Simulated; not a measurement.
# SiN$_{2}$H$_{5}$O: geometry relaxation

- system: SiN$_{2}$H$_{5}$O, multiplicity 2
- method: r2SCAN/def2-SVP, UKS

Figures and captions count atoms from 1; the log counts them from 0 in places.

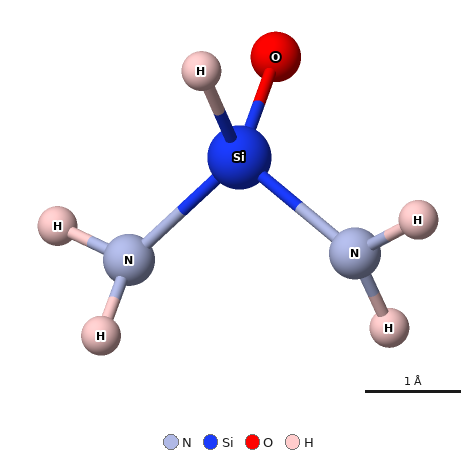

*The structure as given in the input (ball-and-stick view, seen at a tilt).*

Bond lengths as drawn: H–N 1.01 Å, H–Si 1.48 Å, N–Si 1.71 Å and O–Si 1.65 Å.

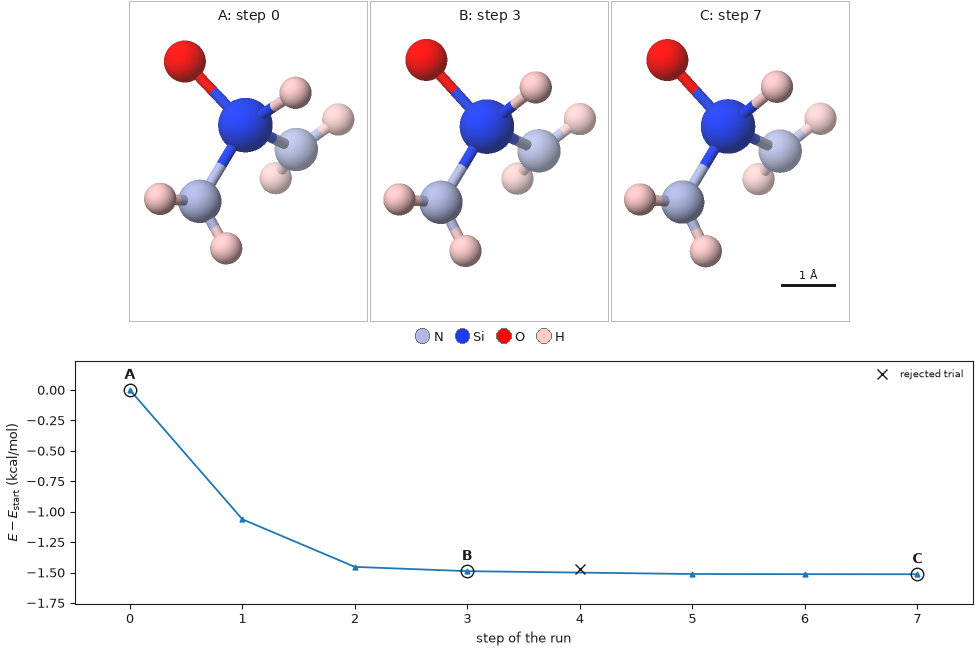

*Frames of the relaxation (ball-and-stick view, seen at a tilt) above the curves, on which the letters mark them (the first geometry is step 0 here and step 1 in the log).*

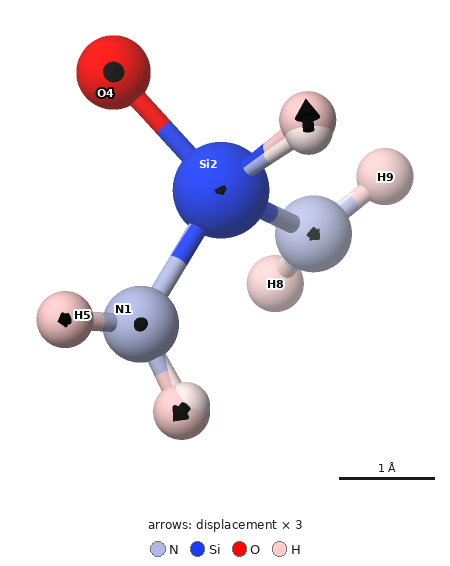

*Start (faint) and end (solid) with the displacements as black arrows, magnified 3 times (ball-and-stick view, seen at a tilt). The two geometries are laid on each other by the best rigid fit.*

After 7 geometry steps the energy has fallen by 1.51 kcal/mol. The largest force component goes from 0.9 to 0.0043 eV/Å. The line search rejected the trial step at point 4 (counted from 0) and went back. The largest move after the best rigid fit is that of H7, 0.12 Å. By element the largest moves are H 0.12 Å, O 0.09 Å, N 0.05 Å, Si 0.03 Å. Among the contacts that change: Si2–O4 1.648 → 1.681 Å, Si2–H7 1.482 → 1.506 Å, N3–H8 1.007 → 1.016 Å, N1–H5 1.007 → 1.014 Å. Among the angles that change: O4–Si2–H7 102.2° → 94.5°, N3–Si2–O4 119.3° → 122.5°, N1–Si2–H7 118.9° → 122.2°. (Atoms are counted from 1 in the order of the input.)

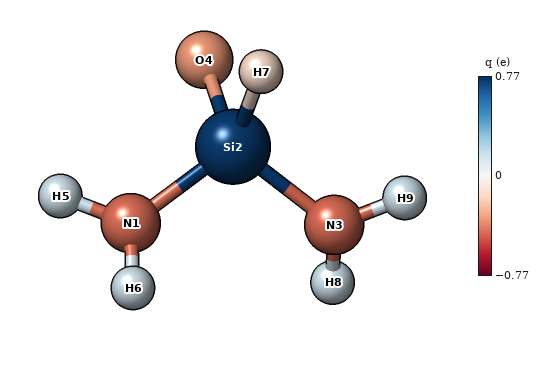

*Mulliken charges, as the colour of each atom (ball-and-stick view, seen at a tilt; atoms are numbered from 1 in the order of the input).*

By element: N −0.43 to −0.42, Si +0.73, O −0.33 and H −0.13 to +0.15 e.

The input that produced these results follows, with the program's output.

### Input
```yaml
crystal:
  periodic: [false, false, false]
  atoms:
    - symbol: "N"
      position_ang: [-0.775500, 1.215500, -0.137800]
    - symbol: Si
      position_ang: [0.492300, 0.085700, 0.087100]
    - symbol: N
      position_ang: [-0.248600, -1.249800, 0.847400]
    - symbol: O
      position_ang: [1.206700, -0.118300, -1.384200]
    - symbol: H
      position_ang: [-0.620700, 2.036300, -0.700200]
    - symbol: H
      position_ang: [-1.413200, 1.405300, 0.618200]
    - symbol: H
      position_ang: [1.642700, 0.459500, 0.944000]
    - symbol: H
      position_ang: [-1.123500, -1.625000, 0.519700]
    - symbol: H
      position_ang: [0.302300, -1.942900, 1.325300]
basis:
  gaussian:
    orbitals: def2-SVP
magnetization:
  spin_polarized: true
  initial_magnetization: 1
hamiltonian:
  xc: r2scan
relax: {}
```

Launch command:
```bash
dft run input.yaml --threads 1 --pin off --max-ram 3480MiB --events-out events.jsonl --progress --plain --runs-dir runs
```

### Log
```
The last accepted step is kept in runs//last_step.txt (removed where the run ends without a failure and the disk answers)
Functional definition: r2SCAN
  name "r2SCAN"
  parameter k0 = 0.174
  parameter k1 = 0.065
  parameter a1 = 4.9479
  exchange = r2scan_x(k0 = k0, k1 = k1, a1 = a1)
  correlation = r2scan_c
973 factors; their error is unknown
mean field evaluation 1: about -12962.6424 eV, gradient 5.9e1 eV
mean field evaluation 2: about -12934.4482 eV, gradient 9.5e1 eV
mean field evaluation 4: about -12976.4191 eV, gradient 7.2e0 eV
mean field evaluation 8: about -12976.6944 eV, gradient 3.1e-1 eV
mean field evaluation 16: about -12976.6434 eV, gradient 7.0e-2 eV
mean field evaluation 32: about -12976.6450 eV, gradient 3.4e-5 eV
mean field evaluation 64: about -12976.4167 eV, gradient 2.1e0 eV
mean field -12976.64503370 eV, -476.8829091024 hartree, gradient 4.6e-7 eV, S^2 0.753801; 6 other end points of the search recorded, 0 dependent functions left out
the calculation of the forces begins
reference -12976.64504350 eV, -476.8829094625 hartree; 21, 20 occupied and 64, 65 virtual orbitals, 973 factors
relax step   1: F+E_penalty+E_count = -12976.64503370 eV  Δ(F+E_penalty+E_count) = +0.000e0 eV  max|allowed force component| = 9.022e-1 eV/Å  Δτ_max = 0.0000 Å  (202 SCF iters, accepted)
these checks for a lower state are left out or cut short: starts, cluster_reference, orbital_swaps, neighbouring_geometries, increment
973 factors; their error is unknown
mean field -12976.69109605 eV, -476.8846018626 hartree, gradient 1.2e-5 eV, S^2 0.753908; 0 other end points of the search recorded, 0 dependent functions left out
the calculation of the forces begins
reference -12976.69110588 eV, -476.8846022240 hartree; 21, 20 occupied and 64, 65 virtual orbitals, 973 factors
relax step   2: F+E_penalty+E_count = -12976.69109605 eV  Δ(F+E_penalty+E_count) = -4.606e-2 eV  max|allowed force component| = 4.971e-1 eV/Å  Δτ_max = 0.0506 Å  (58 SCF iters, accepted)
these checks for a lower state are left out or cut short: starts, cluster_reference, orbital_swaps, neighbouring_geometries, increment
973 factors; their error is unknown
mean field evaluation 96: about -12976.7081 eV, gradient 1.8e-5 eV
mean field -12976.70805210 eV, -476.8852249862 hartree, gradient 1.8e-5 eV, S^2 0.754103; 0 other end points of the search recorded, 0 dependent functions left out
the calculation of the forces begins
reference -12976.70806194 eV, -476.8852253478 hartree; 21, 20 occupied and 64, 65 virtual orbitals, 973 factors
relax step   3: F+E_penalty+E_count = -12976.70805210 eV  Δ(F+E_penalty+E_count) = -1.696e-2 eV  max|allowed force component| = 1.366e-1 eV/Å  Δτ_max = 0.0566 Å  (60 SCF iters, accepted)
these checks for a lower state are left out or cut short: starts, cluster_reference, orbital_swaps, neighbouring_geometries, increment
973 factors; their error is unknown
mean field -12976.70958084 eV, -476.8852811661 hartree, gradient 1.6e-5 eV, S^2 0.754113; 0 other end points of the search recorded, 0 dependent functions left out
the calculation of the forces begins
reference -12976.70959067 eV, -476.8852815276 hartree; 21, 20 occupied and 64, 65 virtual orbitals, 973 factors
relax step   4: F+E_penalty+E_count = -12976.70958084 eV  Δ(F+E_penalty+E_count) = -1.529e-3 eV  max|allowed force component| = 8.249e-2 eV/Å  Δτ_max = 0.0135 Å  (60 SCF iters, accepted)
these checks for a lower state are left out or cut short: starts, cluster_reference, orbital_swaps, neighbouring_geometries, increment
973 factors; their error is unknown
mean field -12976.70876511 eV, -476.8852511887 hartree, gradient 7.1e-6 eV, S^2 0.754135; 0 other end points of the search recorded, 0 dependent functions left out
the calculation of the forces begins
reference -12976.70877496 eV, -476.8852515506 hartree; 21, 20 occupied and 64, 65 virtual orbitals, 973 factors
relax step   5: F+E_penalty+E_count = -12976.70876511 eV  Δ(F+E_penalty+E_count) = +8.157e-4 eV  max|allowed force component| = 1.319e-1 eV/Å  Δτ_max = 0.0746 Å  (60 SCF iters, rejected (line search))
these checks for a lower state are left out or cut short: starts, cluster_reference, orbital_swaps, neighbouring_geometries, increment
973 factors; their error is unknown
mean field evaluation 128: about -12976.7106 eV, gradient 5.5e-5 eV
mean field -12976.71059034 eV, -476.8853182648 hartree, gradient 1.9e-6 eV, S^2 0.754139; 0 other end points of the search recorded, 0 dependent functions left out
the calculation of the forces begins
reference -12976.71060018 eV, -476.8853186264 hartree; 21, 20 occupied and 64, 65 virtual orbitals, 973 factors
relax step   6: F+E_penalty+E_count = -12976.71059034 eV  Δ(F+E_penalty+E_count) = -1.010e-3 eV  max|allowed force component| = 3.311e-2 eV/Å  Δτ_max = 0.0289 Å  (100 SCF iters, accepted)
these checks for a lower state are left out or cut short: starts, cluster_reference, orbital_swaps, neighbouring_geometries, increment
973 factors; their error is unknown
mean field -12976.71064394 eV, -476.8853202343 hartree, gradient 1.6e-5 eV, S^2 0.754142; 0 other end points of the search recorded, 0 dependent functions left out
the calculation of the forces begins
reference -12976.71065378 eV, -476.8853205960 hartree; 21, 20 occupied and 64, 65 virtual orbitals, 973 factors
relax step   7: F+E_penalty+E_count = -12976.71064394 eV  Δ(F+E_penalty+E_count) = -5.359e-5 eV  max|allowed force component| = 1.341e-2 eV/Å  Δτ_max = 0.0111 Å  (57 SCF iters, accepted)
these checks for a lower state are left out or cut short: starts, cluster_reference, orbital_swaps, neighbouring_geometries, increment
973 factors; their error is unknown
mean field -12976.71067166 eV, -476.8853212532 hartree, gradient 1.3e-5 eV, S^2 0.754145; 0 other end points of the search recorded, 0 dependent functions left out
the calculation of the forces begins
reference -12976.71068150 eV, -476.8853216148 hartree; 21, 20 occupied and 64, 65 virtual orbitals, 973 factors
relax step   8: F+E_penalty+E_count = -12976.71067166 eV  Δ(F+E_penalty+E_count) = -2.772e-5 eV  max|allowed force component| = 4.337e-3 eV/Å  Δτ_max = 0.0040 Å  (53 SCF iters, accepted)
973 factors; their error is unknown
mean field evaluation 160: about -12976.7702 eV, gradient 1.2e-1 eV
mean field evaluation 192: about -12976.6585 eV, gradient 3.3e-1 eV
mean field -12976.71067166 eV, -476.8853212532 hartree, gradient 1.3e-5 eV, S^2 0.754145; 5 other end points of the search recorded, 0 dependent functions left out
the calculation of the forces begins
reference -12976.71068150 eV, -476.8853216148 hartree; 21, 20 occupied and 64, 65 virtual orbitals, 973 factors
Total energy: -12976.71068150 eV, -476.8853216148 hartree
Atom 0 at    -0.768706     1.247318    -0.111530 Å, force     0.000178    -0.000051     0.000827 eV/Å
Atom 1 at     0.471046     0.087272     0.106263 Å, force    -0.002953    -0.000356    -0.004337 eV/Å
Atom 2 at    -0.265787    -1.247461     0.890330 Å, force    -0.000649     0.001353    -0.000473 eV/Å
Atom 3 at     1.266951    -0.056785    -1.367047 Å, force    -0.000229    -0.000546     0.002020 eV/Å
Atom 4 at    -0.647101     2.036157    -0.736391 Å, force    -0.000031    -0.000224    -0.000337 eV/Å
Atom 5 at    -1.483291     1.409838     0.588797 Å, force    -0.000176     0.000248     0.000248 eV/Å
Atom 6 at     1.722531     0.388090     0.889051 Å, force     0.002766     0.000499     0.002032 eV/Å
Atom 7 at    -1.138563    -1.630524     0.539541 Å, force     0.000447    -0.000260     0.000339 eV/Å
Atom 8 at     0.305419    -1.967607     1.320486 Å, force     0.000645    -0.000664    -0.000319 eV/Å
Dipole moment:    -0.426983    -0.006797     0.318391 e Å
```

### Trajectory as extended XYZ (Å, eV, eV/Å), 8 frames, from step=1 to step=8
```
9
Properties=species:S:1:pos:R:3:forces:R:3 step=1 energy=-12976.64503
N    -0.7755    1.2155   -0.1378    0.0695  -0.1096  -0.0969
Si    0.4923    0.0857    0.0871   -0.8613   0.1308   0.7941
N    -0.2486   -1.2498    0.8474    0.0555   0.1520   0.1874
O     1.2067   -0.1183   -1.3842    0.6417  -0.0479  -0.9022
H    -0.6207    2.0363   -0.7002    0.0277   0.2742  -0.2614
H    -1.4132    1.4053    0.6182   -0.2722   0.0416   0.2539
H     1.6427    0.4595    0.9440    0.4623   0.0020   0.0160
H    -1.1235   -1.6250    0.5197   -0.3045  -0.1403  -0.1695
H     0.3023   -1.9429    1.3253    0.1814  -0.3027   0.1785
9
Properties=species:S:1:pos:R:3:forces:R:3 step=2 energy=-12976.69110
N    -0.7822    1.2303   -0.1347    0.0607  -0.0085   0.0315
Si    0.4798    0.0894    0.1003   -0.4971   0.0287   0.4113
N    -0.2544   -1.2572    0.8600    0.0088   0.0510   0.1524
O     1.2260   -0.1023   -1.3738    0.3766   0.0201  -0.4887
H    -0.6313    2.0447   -0.7186    0.0006   0.0266  -0.0593
H    -1.4367    1.4231    0.6146   -0.0716   0.0030   0.0236
H     1.6832    0.4380    0.9226    0.1480  -0.0254  -0.0394
H    -1.1259   -1.6426    0.5159   -0.0615  -0.0260  -0.0541
H     0.3039   -1.9571    1.3331    0.0355  -0.0695   0.0227
9
Properties=species:S:1:pos:R:3:forces:R:3 step=3 energy=-12976.70805
N    -0.7860    1.2427   -0.1282    0.0507  -0.0402   0.0962
Si    0.4639    0.0880    0.1064    0.0270  -0.0128  -0.1366
N    -0.2633   -1.2582    0.8807   -0.0289   0.0384   0.0238
O     1.2638   -0.0701   -1.3691   -0.0465   0.0367   0.0926
H    -0.6394    2.0480   -0.7290   -0.0032  -0.0488   0.0169
H    -1.4643    1.4303    0.6045    0.0278  -0.0119  -0.0640
H     1.7134    0.4025    0.8905   -0.0427  -0.0045  -0.0067
H    -1.1300   -1.6518    0.5256    0.0181   0.0141   0.0101
H     0.3043   -1.9650    1.3380   -0.0025   0.0291  -0.0322
9
Properties=species:S:1:pos:R:3:forces:R:3 step=4 energy=-12976.70958
N    -0.7822    1.2394   -0.1246    0.0424  -0.0067   0.0448
Si    0.4680    0.0872    0.1050   -0.0031   0.0011  -0.0825
N    -0.2645   -1.2528    0.8831   -0.0117   0.0031   0.0232
O     1.2663   -0.0652   -1.3699   -0.0254   0.0211   0.0627
H    -0.6413    2.0415   -0.7299   -0.0087  -0.0271   0.0098
H    -1.4671    1.4212    0.6021    0.0111  -0.0065  -0.0367
H     1.7148    0.4009    0.8918   -0.0177  -0.0063  -0.0091
H    -1.1350   -1.6407    0.5312    0.0165   0.0104   0.0053
H     0.3036   -1.9651    1.3306   -0.0034   0.0110  -0.0175
9
Properties=species:S:1:pos:R:3:forces:R:3 step=5 energy=-12976.70876 accepted=F
N    -0.7578    1.2575   -0.1035    0.0295   0.0194  -0.0982
Si    0.4713    0.0895    0.1038    0.1319  -0.0552   0.0195
N    -0.2620   -1.2412    0.8956   -0.0515  -0.0241   0.0022
O     1.2599   -0.0666   -1.3737   -0.0193   0.0292   0.0289
H    -0.6352    2.0546   -0.7173   -0.0216  -0.0092  -0.0034
H    -1.5116    1.3794    0.5594   -0.0555   0.0302   0.0778
H     1.7258    0.3785    0.8865    0.0078   0.0188  -0.0200
H    -1.1386   -1.6201    0.5507   -0.0131  -0.0284   0.0021
H     0.3107   -1.9652    1.3180   -0.0082   0.0193  -0.0089
9
Properties=species:S:1:pos:R:3:forces:R:3 step=6 energy=-12976.71059
N    -0.7695    1.2452   -0.1141   -0.0331   0.0176   0.0326
Si    0.4716    0.0870    0.1060   -0.0026   0.0028  -0.0181
N    -0.2659   -1.2467    0.8908    0.0058  -0.0065   0.0075
O     1.2672   -0.0586   -1.3675    0.0013  -0.0010   0.0042
H    -0.6434    2.0395   -0.7313   -0.0049  -0.0067   0.0009
H    -1.4855    1.4048    0.5870    0.0325  -0.0031  -0.0312
H     1.7230    0.3911    0.8872    0.0035  -0.0033   0.0068
H    -1.1399   -1.6282    0.5417   -0.0005  -0.0009  -0.0023
H     0.3050   -1.9679    1.3197   -0.0020   0.0011  -0.0005
9
Properties=species:S:1:pos:R:3:forces:R:3 step=7 energy=-12976.71064
N    -0.7671    1.2494   -0.1089    0.0087  -0.0080  -0.0081
Si    0.4715    0.0875    0.1064   -0.0134  -0.0024  -0.0017
N    -0.2659   -1.2475    0.8897    0.0027   0.0041  -0.0006
O     1.2664   -0.0559   -1.3676   -0.0031   0.0009   0.0026
H    -0.6494    2.0345   -0.7392   -0.0005   0.0014   0.0042
H    -1.4834    1.4109    0.5897   -0.0015   0.0014   0.0008
H     1.7229    0.3855    0.8895    0.0092   0.0039   0.0045
H    -1.1374   -1.6318    0.5371   -0.0014  -0.0016   0.0014
H     0.3048   -1.9663    1.3229   -0.0008   0.0003  -0.0033
9
Properties=species:S:1:pos:R:3:forces:R:3 step=8 energy=-12976.71067
N    -0.7687    1.2473   -0.1115    0.0002  -0.0001   0.0008
Si    0.4710    0.0873    0.1063   -0.0030  -0.0004  -0.0043
N    -0.2658   -1.2475    0.8903   -0.0006   0.0014  -0.0005
O     1.2670   -0.0568   -1.3670   -0.0002  -0.0005   0.0020
H    -0.6471    2.0362   -0.7364    0.0000  -0.0002  -0.0003
H    -1.4833    1.4098    0.5888   -0.0002   0.0002   0.0002
H     1.7225    0.3881    0.8891    0.0028   0.0005   0.0020
H    -1.1386   -1.6305    0.5395    0.0004  -0.0003   0.0003
H     0.3054   -1.9676    1.3205    0.0006  -0.0007  -0.0003
```

### Results in brief

- outcome: converged
- total energy: −476.885322 hartree
- basis functions: 85
- largest force: 0.005 eV/Å
- ⟨S²⟩: 0.754
- SCF solution under orbital rotations: stable
- dipole moment: 2.56 D
- hardware: 1 thread of Arm Neoverse V2, 112 GiB of memory available, shared host
- wall time: 2.9 min
- peak memory: 0.23 GiB
